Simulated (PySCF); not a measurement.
Geometry relaxation of C₃H₃F₃O

The run: geometry relaxation of C₃H₃F₃O (3,3,3-trifluoropropanal), SMILES O=CCC(F)(F)F. Method and program: B3LYP/pcSseg-1 tight geometry optimisation and Hessian, gas phase (PySCF 2.14.0).

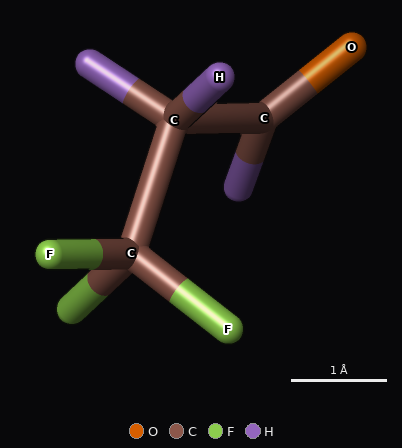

**Figure 1.** The structure as given in the input (stick view, seen at a tilt). Bond lengths as drawn: C–C 1.52 Å, C–F 1.34 Å, C–H 1.09 to 1.10 Å and C–O 1.19 Å.

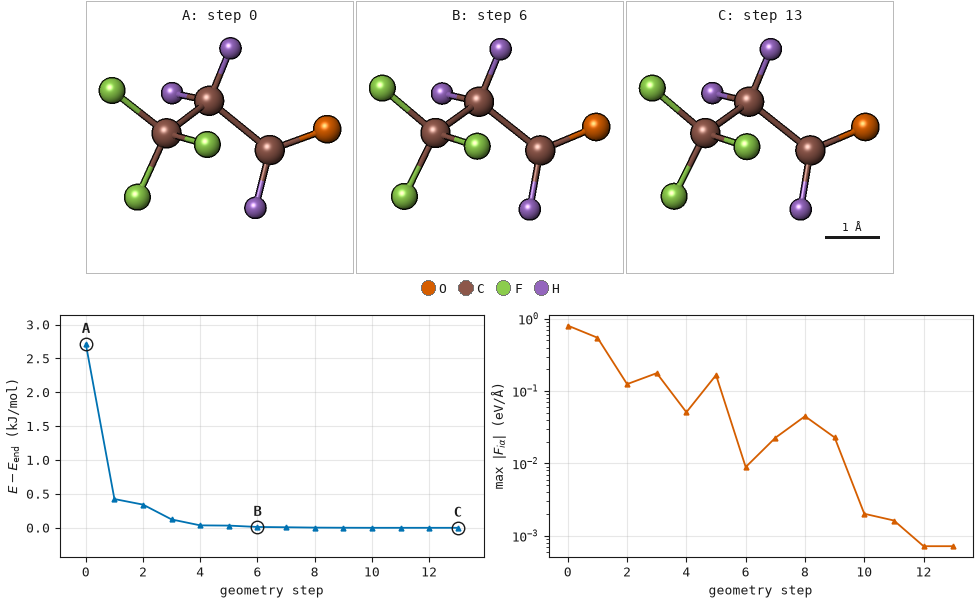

**Figure 2.** Frames of the relaxation (ball-and-stick view, seen at a tilt) above the curves, on which the letters mark them (steps are counted from 0).

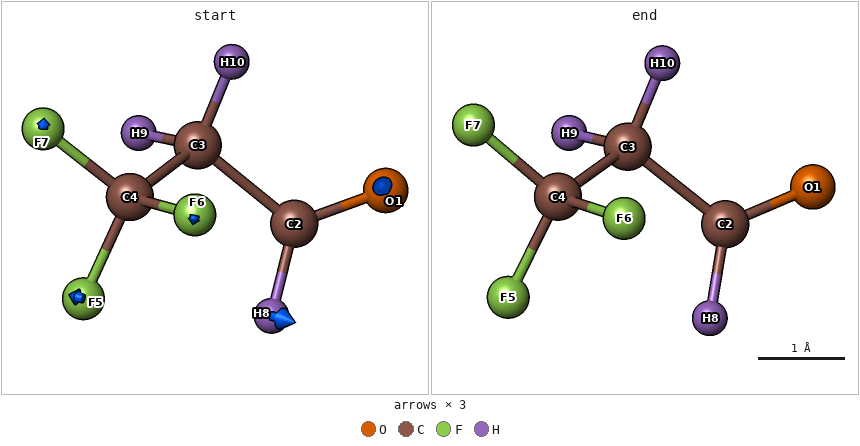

**Figure 3.** Before (left) and after (right) the relaxation, at one scale (ball-and-stick view, seen at a tilt). The blue arrows give the displacements, magnified 3 times. Over 13 geometry steps the energy falls by 2.71 kJ/mol. The largest force component goes from 0.8 to 0.00072 eV/Å. The atom that moves furthest after the best rigid fit is H8 (0.12 Å). By element the largest moves are H 0.12 Å, O 0.10 Å, F 0.07 Å, C 0.02 Å. Among the contacts that change: C4–F5 1.341 → 1.354 Å, O1–C2 1.192 → 1.202 Å, C2–H8 1.104 → 1.112 Å, C3–C4 1.517 → 1.510 Å. Among the angles that change: C3–C2–H8 113.6° → 116.0°. (Atoms are counted from 1 in the order of the input.)

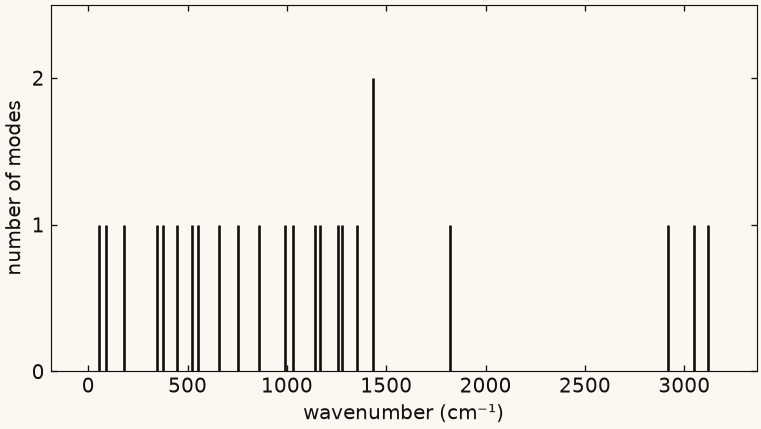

**Figure 4.** Harmonic vibrational wavenumbers from the force constants; neighbouring modes closer than 14 cm⁻¹ are counted in one stick. 24 modes from 55 to 3120 cm⁻¹, none imaginary.

The input that produced these results follows, with the program's output.

### Input file
```
{"job": {"xc": "B3LYP", "basis": "pcSseg-1", "grid": 2, "temperatures": [350, 1000], "delta": 1.0, "hess_step": 0.02, "kind": "geom"}, "charge": 0, "multiplicity": 1}
O      1.150617    -1.894241     0.644838
C      0.687643    -0.820133     0.873074
C      0.743723     0.350161    -0.092085
C      0.926622     1.670818     0.631038
F     -0.060847     1.909766     1.506582
F      2.071742     1.719417     1.321550
F      0.943955     2.704685    -0.220441
H      0.153029    -0.592791     1.812347
H     -0.206512     0.393788    -0.632723
H      1.553830     0.213764    -0.811311
```

The first line tells a small driver script what to run in PySCF; the rest is the geometry in Å.

Launch command:
```bash
OMP_NUM_THREADS=1 python <driver script> task.json out
```

### What the program printed
```
step   0  E = -13356.4580856 eV  max force = 0.80316
step   1  E = -13356.4818147 eV  max force = 0.54648
step   2  E = -13356.4826675 eV  max force = 0.12478
step   3  E = -13356.4849390 eV  max force = 0.17697
step   4  E = -13356.4858432 eV  max force = 0.05105
step   5  E = -13356.4858793 eV  max force = 0.16638
step   6  E = -13356.4860891 eV  max force = 0.00892
step   7  E = -13356.4861325 eV  max force = 0.02262
step   8  E = -13356.4861853 eV  max force = 0.04493
step   9  E = -13356.4862061 eV  max force = 0.02288
step  10  E = -13356.4862167 eV  max force = 0.00202
step  11  E = -13356.4862173 eV  max force = 0.00163
step  12  E = -13356.4862175 eV  max force = 0.00072
step  13  E = -13356.4862175 eV  max force = 0.00072
harmonic wavenumbers (cm-1): 55.1 87.9 178.6 346.1 374.5 444.3 522.6 552.1 656.7 751.3 859.3 990.3 1032.0 1140.8 1164.7 1257.2 1279.5 1355.0 1425.5 1436.6 1822.9 2917.6 3047.8 3119.5
```

### Trajectory as extended XYZ (Å, eV, eV/Å), 14 frames, from step=0 to step=13
```
10
Properties=species:S:1:pos:R:3:forces:R:3 step=0 energy=-13356.45809
O     1.1506   -1.8942    0.6448    0.3456  -0.8032  -0.2062
C     0.6876   -0.8201    0.8731   -0.2772   0.7405   0.0725
C     0.7437    0.3502   -0.0921    0.1879   0.1494   0.1729
C     0.9266    1.6708    0.6310   -0.0487   0.0274  -0.3546
F    -0.0608    1.9098    1.5066   -0.5140  -0.0881   0.3527
F     2.0717    1.7194    1.3216    0.5239  -0.2171   0.2584
F     0.9440    2.7047   -0.2204   -0.0153   0.2763  -0.4533
H     0.1530   -0.5928    1.8123   -0.1240  -0.0993   0.2888
H    -0.2065    0.3938   -0.6327   -0.0849   0.0381  -0.0778
H     1.5538    0.2138   -0.8113    0.0066  -0.0240  -0.0536
10
Properties=species:S:1:pos:R:3:forces:R:3 step=1 energy=-13356.48181
O     1.0796   -1.9287    0.5604   -0.2036   0.5465   0.1774
C     0.6976   -0.8267    0.8810    0.1283  -0.4535   0.0397
C     0.7498    0.3604   -0.0679   -0.0532   0.0421  -0.0763
C     0.9162    1.6954    0.6224   -0.0143  -0.1360   0.0466
F    -0.1195    1.9450    1.4626    0.1334   0.0376  -0.0925
F     2.0471    1.7236    1.3654   -0.1072   0.0779  -0.0682
F     0.9778    2.7082   -0.2647    0.0033  -0.0552   0.1312
H     0.2573   -0.6284    1.8896    0.0802  -0.0703  -0.1830
H    -0.1982    0.3930   -0.6237    0.0369  -0.0014   0.0116
H     1.5560    0.2133   -0.7924   -0.0037   0.0122   0.0135
10
Properties=species:S:1:pos:R:3:forces:R:3 step=2 energy=-13356.48267
O     1.2041   -1.8795    0.6309   -0.0595   0.0911   0.0213
C     0.6843   -0.8233    0.8826    0.0370  -0.1162   0.0247
C     0.7367    0.3616   -0.0714   -0.0265   0.0233  -0.0527
C     0.9320    1.6908    0.6211    0.0068  -0.0953   0.0513
F    -0.0714    1.9368    1.5000    0.1133   0.0467  -0.0790
F     2.0902    1.7116    1.3206   -0.1248   0.0751  -0.0553
F     0.9636    2.7101   -0.2600    0.0037  -0.0503   0.1190
H     0.1073   -0.6711    1.8234    0.0434   0.0291  -0.0688
H    -0.2189    0.4121   -0.6121    0.0241  -0.0078   0.0136
H     1.5358    0.2061   -0.8022   -0.0176   0.0044   0.0259
10
Properties=species:S:1:pos:R:3:forces:R:3 step=3 energy=-13356.48494
O     1.1468   -1.8999    0.6127    0.0757  -0.1770  -0.0713
C     0.6875   -0.8242    0.8810   -0.0328   0.1483  -0.0009
C     0.7437    0.3591   -0.0754    0.0055  -0.0064   0.0116
C     0.9254    1.6858    0.6232    0.0008   0.0529  -0.0069
F    -0.0814    1.9312    1.4931   -0.0375  -0.0197   0.0190
F     2.0746    1.7222    1.3300    0.0322  -0.0295   0.0193
F     0.9567    2.7092   -0.2507    0.0005   0.0115  -0.0426
H     0.1663   -0.6403    1.8423   -0.0452   0.0192   0.0824
H    -0.2055    0.4029   -0.6252   -0.0055   0.0011  -0.0031
H     1.5497    0.2093   -0.7981    0.0062  -0.0004  -0.0075
10
Properties=species:S:1:pos:R:3:forces:R:3 step=4 energy=-13356.48584
O     1.1356   -1.9053    0.5978    0.0152  -0.0510  -0.0185
C     0.6928   -0.8248    0.8817   -0.0097   0.0453  -0.0019
C     0.7422    0.3597   -0.0738    0.0106  -0.0001   0.0102
C     0.9226    1.6877    0.6228   -0.0046   0.0165  -0.0098
F    -0.0945    1.9400    1.4791   -0.0149  -0.0055   0.0088
F     2.0633    1.7178    1.3447    0.0151  -0.0106   0.0094
F     0.9715    2.7077   -0.2546   -0.0008   0.0036  -0.0135
H     0.1926   -0.6390    1.8563   -0.0080   0.0014   0.0213
H    -0.2084    0.4000   -0.6215   -0.0054   0.0014  -0.0043
H     1.5461    0.2115   -0.7996    0.0026  -0.0010  -0.0019
10
Properties=species:S:1:pos:R:3:forces:R:3 step=5 energy=-13356.48588
O     1.1005   -1.9182    0.5765   -0.0699   0.1664   0.0609
C     0.6956   -0.8257    0.8822    0.0357  -0.1336  -0.0034
C     0.7461    0.3600   -0.0717   -0.0072  -0.0024  -0.0016
C     0.9181    1.6902    0.6226    0.0055  -0.0170   0.0014
F    -0.1070    1.9424    1.4698    0.0022   0.0027  -0.0018
F     2.0531    1.7220    1.3547   -0.0045   0.0061  -0.0019
F     0.9735    2.7074   -0.2577    0.0004   0.0025   0.0048
H     0.2322   -0.6315    1.8765    0.0330  -0.0259  -0.0615
H    -0.2014    0.3954   -0.6257    0.0044  -0.0006   0.0015
H     1.5532    0.2132   -0.7945    0.0004   0.0017   0.0015
10
Properties=species:S:1:pos:R:3:forces:R:3 step=6 energy=-13356.48609
O     1.1169   -1.9117    0.5873   -0.0077   0.0089  -0.0001
C     0.6941   -0.8252    0.8820    0.0038  -0.0073   0.0038
C     0.7444    0.3599   -0.0726   -0.0011   0.0013  -0.0021
C     0.9203    1.6892    0.6226   -0.0005  -0.0077   0.0009
F    -0.1011    1.9407    1.4746    0.0031   0.0022  -0.0024
F     2.0585    1.7200    1.3496   -0.0035   0.0036  -0.0010
F     0.9720    2.7078   -0.2565    0.0005  -0.0004   0.0045
H     0.2132   -0.6357    1.8665    0.0030  -0.0007  -0.0041
H    -0.2045    0.3978   -0.6238    0.0017  -0.0002  -0.0002
H     1.5501    0.2124   -0.7968    0.0007   0.0002   0.0009
10
Properties=species:S:1:pos:R:3:forces:R:3 step=7 energy=-13356.48613
O     1.1099   -1.9139    0.5841   -0.0126   0.0226   0.0064
C     0.6944   -0.8253    0.8821    0.0062  -0.0182   0.0000
C     0.7453    0.3599   -0.0725    0.0002  -0.0001   0.0000
C     0.9196    1.6893    0.6227   -0.0005  -0.0027   0.0000
F    -0.1028    1.9404    1.4735    0.0018   0.0009  -0.0014
F     2.0569    1.7212    1.3508   -0.0021   0.0013  -0.0002
F     0.9715    2.7079   -0.2565    0.0004  -0.0007   0.0026
H     0.2201   -0.6338    1.8696    0.0055  -0.0036  -0.0080
H    -0.2028    0.3969   -0.6251    0.0008   0.0002  -0.0004
H     1.5518    0.2127   -0.7958    0.0004   0.0002   0.0009
10
Properties=species:S:1:pos:R:3:forces:R:3 step=8 energy=-13356.48619
O     1.0921   -1.9191    0.5761   -0.0193   0.0449   0.0159
C     0.6955   -0.8256    0.8823    0.0089  -0.0347  -0.0011
C     0.7472    0.3598   -0.0722   -0.0004  -0.0012   0.0009
C     0.9175    1.6897    0.6226    0.0002  -0.0003   0.0016
F    -0.1081    1.9401    1.4699    0.0034   0.0004  -0.0025
F     2.0523    1.7233    1.3548   -0.0030   0.0007  -0.0015
F     0.9713    2.7080   -0.2567    0.0004  -0.0020   0.0032
H     0.2393   -0.6292    1.8777    0.0091  -0.0085  -0.0170
H    -0.1991    0.3946   -0.6280    0.0006   0.0005  -0.0004
H     1.5557    0.2136   -0.7936    0.0002   0.0002   0.0008
10
Properties=species:S:1:pos:R:3:forces:R:3 step=9 energy=-13356.48621
O     1.0897   -1.9196    0.5755   -0.0103   0.0229   0.0083
C     0.6953   -0.8256    0.8824    0.0047  -0.0181  -0.0027
C     0.7476    0.3598   -0.0721    0.0003  -0.0008   0.0008
C     0.9173    1.6898    0.6227    0.0004   0.0011  -0.0003
F    -0.1081    1.9397    1.4701   -0.0001  -0.0003   0.0000
F     2.0523    1.7241    1.3545    0.0001  -0.0009   0.0008
F     0.9704    2.7081   -0.2567    0.0005  -0.0004   0.0002
H     0.2410   -0.6290    1.8782    0.0042  -0.0042  -0.0074
H    -0.1982    0.3943   -0.6288    0.0002   0.0004  -0.0002
H     1.5567    0.2136   -0.7929   -0.0001   0.0002   0.0005
10
Properties=species:S:1:pos:R:3:forces:R:3 step=10 energy=-13356.48622
O     1.0846   -1.9207    0.5734   -0.0004  -0.0020  -0.0008
C     0.6960   -0.8257    0.8824   -0.0010   0.0018   0.0010
C     0.7478    0.3598   -0.0721    0.0004   0.0001   0.0008
C     0.9166    1.6899    0.6226   -0.0003   0.0019   0.0011
F    -0.1103    1.9402    1.4682    0.0020  -0.0002  -0.0012
F     2.0503    1.7241    1.3566   -0.0014  -0.0004  -0.0008
F     0.9715    2.7080   -0.2568    0.0006  -0.0012   0.0017
H     0.2478   -0.6280    1.8805    0.0000  -0.0004  -0.0014
H    -0.1977    0.3937   -0.6293   -0.0002   0.0006  -0.0005
H     1.5572    0.2140   -0.7926    0.0004  -0.0001   0.0001
10
Properties=species:S:1:pos:R:3:forces:R:3 step=11 energy=-13356.48622
O     1.0819   -1.9214    0.5724   -0.0010   0.0014   0.0000
C     0.6958   -0.8257    0.8825    0.0000  -0.0014  -0.0008
C     0.7483    0.3598   -0.0720   -0.0003   0.0002  -0.0006
C     0.9164    1.6900    0.6227    0.0006  -0.0016  -0.0002
F    -0.1105    1.9398    1.4683   -0.0008   0.0003   0.0007
F     2.0501    1.7249    1.3564    0.0010  -0.0003   0.0010
F     0.9706    2.7080   -0.2569    0.0007   0.0009  -0.0002
H     0.2497   -0.6276    1.8813   -0.0006   0.0000   0.0001
H    -0.1967    0.3934   -0.6300    0.0004   0.0004   0.0000
H     1.5582    0.2141   -0.7919    0.0000   0.0001   0.0000
10
Properties=species:S:1:pos:R:3:forces:R:3 step=12 energy=-13356.48622
O     1.0824   -1.9213    0.5725   -0.0007   0.0001  -0.0003
C     0.6959   -0.8257    0.8825   -0.0004  -0.0002  -0.0003
C     0.7481    0.3598   -0.0720    0.0001   0.0001   0.0000
C     0.9164    1.6900    0.6227    0.0003   0.0001   0.0002
F    -0.1106    1.9399    1.4682    0.0002   0.0000   0.0001
F     2.0500    1.7247    1.3566    0.0002  -0.0005   0.0004
F     0.9709    2.7080   -0.2569    0.0007   0.0001   0.0004
H     0.2496   -0.6277    1.8813   -0.0005  -0.0001  -0.0004
H    -0.1970    0.3934   -0.6298    0.0001   0.0004  -0.0002
H     1.5579    0.2141   -0.7921    0.0001   0.0000   0.0001
10
Properties=species:S:1:pos:R:3:forces:R:3 step=13 energy=-13356.48622
O     1.0824   -1.9213    0.5725   -0.0007   0.0001  -0.0003
C     0.6959   -0.8257    0.8825   -0.0004  -0.0002  -0.0003
C     0.7481    0.3598   -0.0720    0.0001   0.0001   0.0000
C     0.9164    1.6900    0.6227    0.0003   0.0001   0.0002
F    -0.1106    1.9399    1.4682    0.0002   0.0000   0.0001
F     2.0500    1.7247    1.3566    0.0002  -0.0005   0.0004
F     0.9709    2.7080   -0.2569    0.0007   0.0001   0.0004
H     0.2496   -0.6277    1.8813   -0.0005  -0.0001  -0.0004
H    -0.1970    0.3934   -0.6298    0.0001   0.0004  -0.0002
H     1.5579    0.2141   -0.7921    0.0001   0.0000   0.0001
```

### Key numbers

| quantity | value |
| --- | --- |
| outcome | converged |
| wavenumbers, lowest and highest | 55 and 3120 cm⁻¹ |
| hardware | 1 CPU thread, shared host |
| wall time | 13 min |
| peak memory | 0.68 GiB |

Hardware used: one thread of Arm Neoverse V1. The machine was shared with other jobs.
